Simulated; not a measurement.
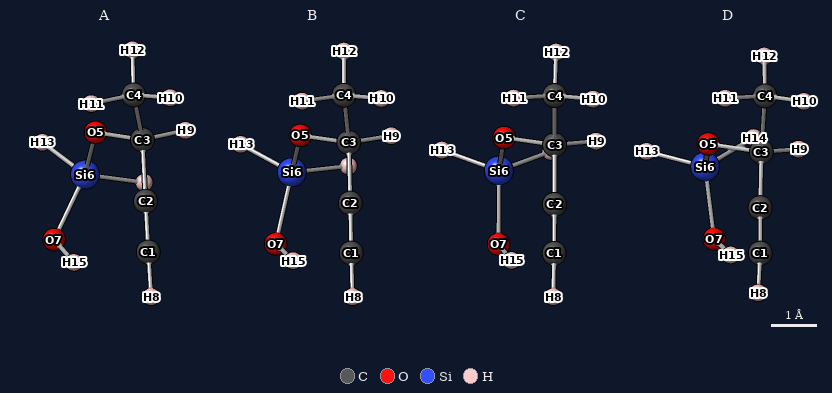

4 geometries from one relaxation of C₄H₈O₂Si, in shuffled order. The picture is a ball-and-stick view, seen from a free direction.

The run was meant to prepare an end point of a later path (torsion) calculation, from a guessed geometry; whether the relaxed structure still is that end point isn't judged here.

Computed with RKS B3LYP-D4/def2-SVP. Set-up: no spin polarisation; force threshold 0.015 eV/Å; at most 40 steps.

Put them in the order of the run, from the start to the converged end.

Answer. D, C, B, A. They are steps 0, 4, 8, 19, at +0.505 eV, +0.036 eV, +0.017 eV relative to the last. The largest move after the best rigid fit is that of H14, 1.08 Å. By element the largest moves are H 1.08 Å, O 0.92 Å, C 0.57 Å, Si 0.20 Å. Some distances before and after: C3–C4 1.634 → 1.527 Å, C3–H9 1.035 → 1.109 Å, C1–H8 1.015 → 1.074 Å, C4–H12 1.062 → 1.100 Å. Among the angles between lasting bonds that change: C3–O5–Si6 119.1° → 125.0°, C2–C3–H9 111.9° → 106.9°, H10–C4–H12 113.9° → 109.2°. Among other motions, groups turn about C3–O5 by about 35°, Si6–O7 by about 35°. The energy falls by 0.505 eV in 17 accepted moves (19 points after the start). Largest force component: 3.3 eV/Å at the start, 0.012 eV/Å at the end. The line search rejected the trial steps at points 10, 12 of the run, counted from 0. Cost: 89 s on 2 threads of Arm Neoverse V2, on a shared host, peak memory 0.41 GiB.
